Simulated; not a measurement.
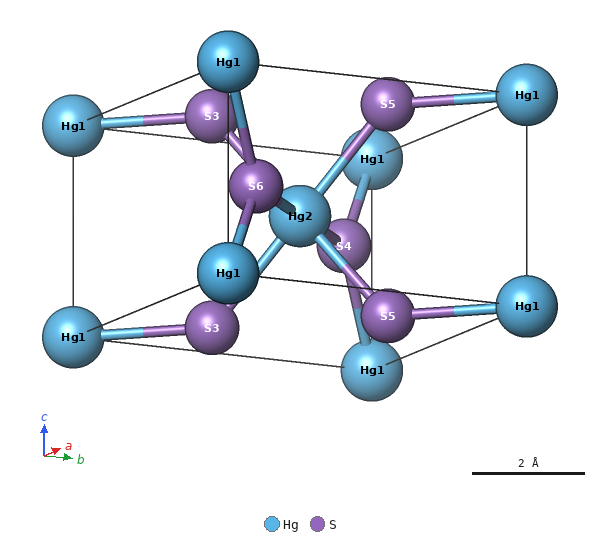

**Figure 1.** The structure as given in the input (ball-and-stick view of the cell of the calculation, seen at an oblique angle; atoms are numbered from 1 in the order of the input). Near neighbours in the crystal (not all of them lie inside the picture): Hg has 6 S at 2.56 to 2.62 Å; S has 3 Hg at 2.56 to 2.62 Å.

# Run report: HgS$_{2}$, single-point calculation

HgS$_{2}$ (P4₂/mnm, 6 atoms in the cell), computed with DFT r2SCAN, scalar-relativistic, plane waves, PAW, no spin polarisation.

The structure was made by swapping elements on the sites of another compound; it need not be a known phase. It belongs to a series of runs on one base structure; here: rutile type (P4_2/mnm, No. 136). Figures and captions count atoms from 1; the log counts them from 0 in places.

### Input file
```yaml
crystal:
  lattice:
    - [6.0521546025, 0.0, 0.0]
    - [0.0, 6.0521546025, 0.0]
    - [0.0, 0.0, 3.8981988396]
  atoms:
    - { symbol: Hg, position: [0.0, 0.0, 0.0] }
    - { symbol: Hg, position: [0.5, 0.5, 0.5] }
    - { symbol: S, position: [0.306, 0.306, 0.0] }
    - { symbol: S, position: [0.194, 0.806, 0.5] }
    - { symbol: S, position: [0.694, 0.694, 0.0] }
    - { symbol: S, position: [0.806, 0.194, 0.5] }
basis:
  ecutwfc: 500
kpoints:
  mp_grid: { grid: [4, 4, 6] }
hamiltonian:
  xc: r2scan
scf:
  occupations: { method: gaussian, width: 0.1 }
  lower_state_search: "off"
output:
  forces: true
  stress: true
  eigenvalues: true
```

Machine: 1 thread of Arm Neoverse V1, 24 GiB of memory available, shared host.

Launch command:
```bash
dft run input.yaml --threads 1 --pin off --max-ram 2560MiB --backend cpu --events-out ev --progress --plain --runs-dir out
```

### Output
```
Engine: dft, aarch64-unknown-linux-gnu
Pseudopotentials: kind: paw
Pseudopotential: Hg, paw, valence charge 20, recommended cutoff 500 eV (meta_gga), Hg.paw
Pseudopotential: S, paw, valence charge 6, recommended cutoff 500 eV (meta_gga), S.paw
Functional definition: r2SCAN
  parameter k0 = 0.174
  parameter k1 = 0.065
  parameter a1 = 4.9479
  exchange = r2scan_x(k0 = k0, k1 = k1, a1 = a1)
  correlation = r2scan_c
Crystal: 6 atoms, lattice volume = 142.785 Å³
Basis set: ecut = 500 eV, 3599 PW (Γ), exchange–correlation on 180×180×120 points (64 copies of the dense FFT grid, shifted against one another)
Bands: 39, of which v1, the nominal top of the filled ones, is band 32 counted from 1 (31 counted from 0)
Symmetry: 16 space group operations
Space group: P42/mnm (ITA 136), of the structure as read, at distance tolerance 5.2e-5 Å
k-points: 24 of 96
Non-local potential: Hg, projectors of the file, l = 0: 3, l = 1: 2, l = 2: 2, l = 3: 1
Non-local potential: S, projectors of the file, l = 0: 2, l = 1: 2, l = 2: 2
PAW form: soft (Blöchl's): semilocal exchange-correlation on the pseudo side does not see the compensation charge
PAW frozen core: Hg, regenerated for the run's functional (the file was generated under x = pbe(κ = 0.804, μ = 0.2195149727645171), c = pbe(β = 0.06672455060314922))
PAW frozen core: S, regenerated for the run's functional (the file was generated under x = pbe(κ = 0.804, μ = 0.2195149727645171), c = pbe(β = 0.06672455060314922))
PAW one-centre angular grid: Hg, 590 points (default); XC on 160 Gauss nodes
PAW one-centre angular grid: S, 302 points (default); XC on 160 Gauss nodes
Initial density: superposition of atomic densities (neutral atoms: chi_scale 0, normalization atom), corrected by the library's trained network
Initial wavefunctions: pseudopotential atomic-orbital guess
Functional: x = r2scan, c = r2scan; τ floored in thin density (d = 2e-4 eV/Å³)
SCF iter   1: F=-31275.624500 eV  HF=-31275.650592 eV  |F-HF|=2.61e-2  |Δ(HF+E_count)|=         —  Δρ=7.98e-3  dr2=7.39e-2  dr2_τ=5.64e-2  ethr=1.77e-3  ⟨swp⟩=7.2  Hψ=4156  notcnv=0  defer=8
preconditioner: auto → LDOS  [metal: Δε(μ)=0.026 eV  Ē_g=10.446 eV  σ=0.100 eV  W_gap=0.14  n_scr=38 (ndim 8)  ℏωp=21.5 eV  f_vac=0.050  D(μ)=4.52/eV (n_scr^D=38)  β→1.0]
SCF iter   2: F=-31275.649378 eV  HF=-31275.653570 eV  |F-HF|=4.19e-3  |Δ(HF+E_count)|=   2.98e-3  Δρ=2.65e-3  dr2=7.59e-3  dr2_τ=2.69e-3  ethr=1.15e-4  ⟨swp⟩=2.0  Hψ=1930  notcnv=0  defer=33
SCF iter   3: F=-31275.652620 eV  HF=-31275.652635 eV  |F-HF|=1.57e-5  |Δ(HF+E_count)|=   9.34e-4  Δρ=4.22e-4  dr2=1.79e-4  dr2_τ=4.11e-5  ethr=1.19e-5  ⟨swp⟩=2.0  Hψ=1717  notcnv=0  defer=33
SCF iter   4: F=-31275.652685 eV  HF=-31275.652678 eV  |F-HF|=7.38e-6  |Δ(HF+E_count)|=   4.27e-5  Δρ=9.29e-5  dr2=1.02e-5  dr2_τ=1.42e-6  ethr=2.79e-7  ⟨swp⟩=2.0  Hψ=1722  notcnv=0  defer=33
SCF iter   5: F=-31275.652710 eV  HF=-31275.652709 eV  |F-HF|=9.43e-7  |Δ(HF+E_count)|=   3.10e-5  Δρ=2.05e-5  dr2=3.90e-7  dr2_τ=4.33e-8  ethr=1.59e-8  ⟨swp⟩=2.0  Hψ=1484  notcnv=0  defer=33
SCF iter   6: F=-31275.652710 eV  HF=-31275.652710 eV  |F-HF|=1.88e-8  |Δ(HF+E_count)|=   1.08e-6  Δρ=3.33e-6  dr2=1.62e-8  dr2_τ=7.65e-10  ethr=1.56e-10  ⟨swp⟩=10.8  Hψ=4110  notcnv=0
SCF 1 converged in 6 iterations: F = -31275.652710 eV  dr2 = 1.62e-8
  greatest PAW one-centre occupation: 1.001 electrons in one spin orbital (limit 2), on the Hg atom at site 1 (counted from 0), in its partial waves of l = 0
```

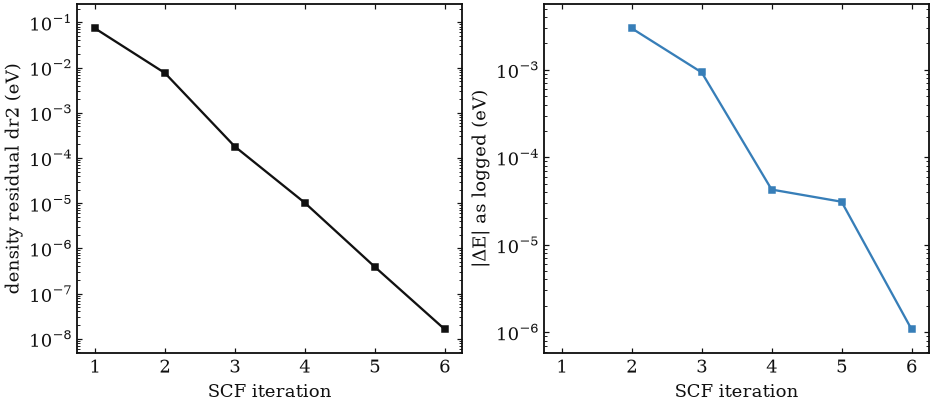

**Figure 2.** Convergence of the self-consistent field: density residual dr2 and size of the energy change against the SCF iteration. The residual falls at every step.

```
SCF converged after 6 iterations
Free energy (F): -31275.652710 eV
Harris-Foulkes:  -31275.652710 eV  (|F-HF|=1.88e-8)
Internal energy: -31275.630259 eV  (E = F + TS)
E sigma→0 (E₀):  -31275.641484 eV
Entropy (-TS):   -0.022452 eV (-3.742 meV/atom)
Fermi energy:    6.605423 eV
--- Per-component energies (eV) ---
  E_band       = -1119.056396
  E_kinetic    = 1619.049431
  E_local      = -7785.343115  (includes V_loc(G=0)·N_el)
  E_nonlocal   = 261.578222
  E_hartree    = 3304.711051
  E_xc         = -776.543660
  E_vxc        = -948.135990  (∫ρ·V_xc dr)
  E_paw        = -22376.408173  (= ΣΔE_a)
  E_vpaw       = -933.068832  (= ΣTr[D̂ρ^β])
  E_aug_tail   = 0.000776  (compensation charges beyond the density's cutoff)
  E_vtau       = 57.442269  (kinetic-family band-sum trace: ∫τ·v_τ [+ j·A + Jᵃ·Aᵃ] dr)
  E_ewald      = -5521.937868
  E_core_change = -0.736922  (= ΣΔE_core)
  E_smearing   = -0.022452  (= −TS)
  E_closure    = 0.000000  (closes the sum)
  Σ components = -31275.652710   (vs F -31275.652710, Δ=0.00e0)
--- Forces (eV/Å), atoms counted from 1 ---
  atom   1  Hg     0.00000000    -0.00000000     0.00000000
  atom   2  Hg     0.00000000     0.00000000     0.00000000
  atom   3  S      0.46313280     0.46313280     0.00000000
  atom   4  S     -0.46313280     0.46313280     0.00000000
  atom   5  S     -0.46313280    -0.46313280     0.00000000
  atom   6  S      0.46313280    -0.46313280     0.00000000
  max |Σ_I F_I| component: 1.67e-16 eV/Å
--- Stress (GPa, compression-positive) ---
       -0.283988       0.000000       0.000000
        0.000000      -0.283988       0.000000
        0.000000       0.000000      -2.409426
  P = ⅓ Tr σ = -0.9925 GPa (-9.925 kbar)
--- Band table (eV; the first three rows and the last of 24) ---
  k-point 0: bands = ["-110.7277", "-110.7276", "-58.5952", "-58.5952", "-58.5303", "-58.5303", "-58.5017", "-58.5017", "-7.2859", "-6.1785", "-5.6519", "-5.6519", "-1.6046", "-1.3329", "-1.2761", "-1.2761", "-0.6364", "-0.4722", "-0.3635", "-0.3635", "-0.3072", "0.0475", "1.4078", "3.6621", "3.6621", "4.0028", "4.5995", "5.5458", "6.3082", "6.4202", "6.4202", "6.9694", "7.1030", "7.1030", "8.4105", "11.1315", "12.2703", "12.2703", "13.2798"]
  k-point 1: bands = ["-110.7277", "-110.7276", "-58.5956", "-58.5956", "-58.5303", "-58.5303", "-58.5017", "-58.5017", "-7.0991", "-6.0846", "-5.7233", "-5.7233", "-1.5126", "-1.1566", "-1.0655", "-1.0655", "-0.5886", "-0.4699", "-0.4203", "-0.4203", "-0.3044", "0.0175", "0.8588", "3.9085", "3.9085", "4.1338", "4.2027", "4.6898", "5.9142", "5.9142", "6.1826", "6.7233", "6.7840", "6.7840", "9.1078", "11.5943", "13.0960", "13.3798", "13.3798"]
  k-point 2: bands = ["-110.7277", "-110.7277", "-58.5963", "-58.5963", "-58.5302", "-58.5302", "-58.5017", "-58.5017", "-6.6202", "-5.9535", "-5.8565", "-5.8565", "-1.3073", "-0.7984", "-0.6906", "-0.6906", "-0.4765", "-0.4347", "-0.4067", "-0.4067", "-0.3136", "-0.2081", "0.2343", "2.3278", "4.0794", "4.0794", "4.3883", "4.9764", "5.2170", "5.2170", "5.5222", "6.1293", "6.4700", "6.4700", "9.6313", "11.3180", "14.3796", "15.0428", "15.0428"]
  k-point 23: bands = ["-110.7276", "-110.7276", "-58.5966", "-58.5966", "-58.5302", "-58.5302", "-58.5016", "-58.5016", "-6.0456", "-6.0456", "-5.9701", "-5.9701", "-0.9203", "-0.9203", "-0.7061", "-0.7061", "-0.3772", "-0.3772", "-0.3436", "-0.3436", "-0.1810", "-0.1810", "0.4467", "0.4467", "3.2275", "3.2275", "5.6461", "5.6461", "5.8548", "5.8548", "6.1001", "6.1001", "6.1691", "6.1691", "9.6088", "9.6088", "13.5728", "13.5728", "14.5584"]
```

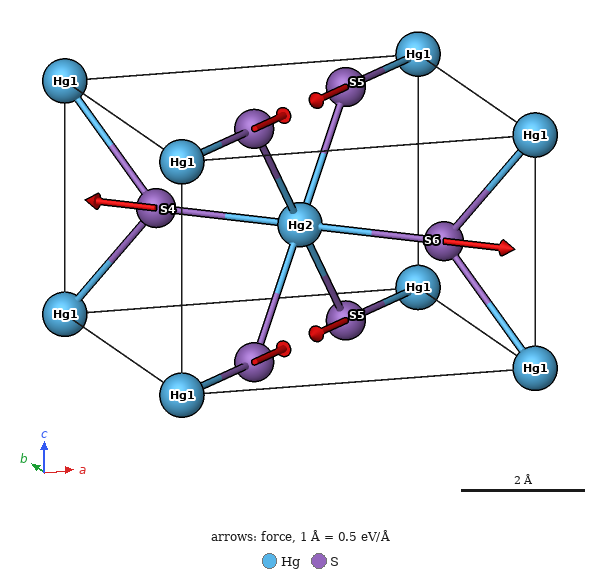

**Figure 3.** Forces on the atoms as red arrows (ball-and-stick view of the cell of the calculation, seen slightly off an axis; atoms are numbered from 1 in the order of the input). The largest act on all 4 S atoms (0.65 eV/Å). The geometry is not a stationary point of this energy.

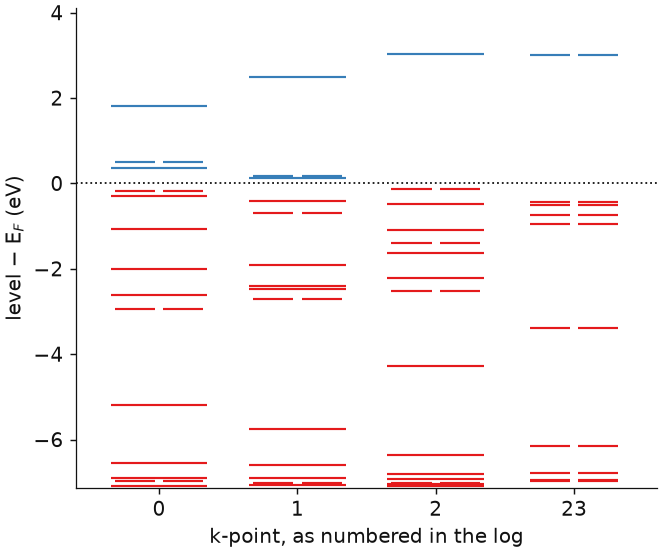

**Figure 4.** Kohn–Sham levels near the Fermi level (dotted) at the few k-points that the log prints; levels within 0.02 eV of each other stand side by side. The system is metallic on the full mesh.

### Key numbers

| quantity | value |
| --- | --- |
| outcome | converged |
| space group (tolerance 0.01 Å) | P4₂/mnm (136) |
| electrons treated | 64 |
| free energy | −31275.6527 eV |
| Fermi energy | 6.605 eV |
| gap on the k-point mesh | none (metallic) |
| pressure | −0.99 GPa |
| largest force (length of the vector) | 0.655 eV/Å |
| wall time | 21 s |
| peak memory | 0.68 GiB |

Spin–orbit coupling is left out, which matters for Hg.
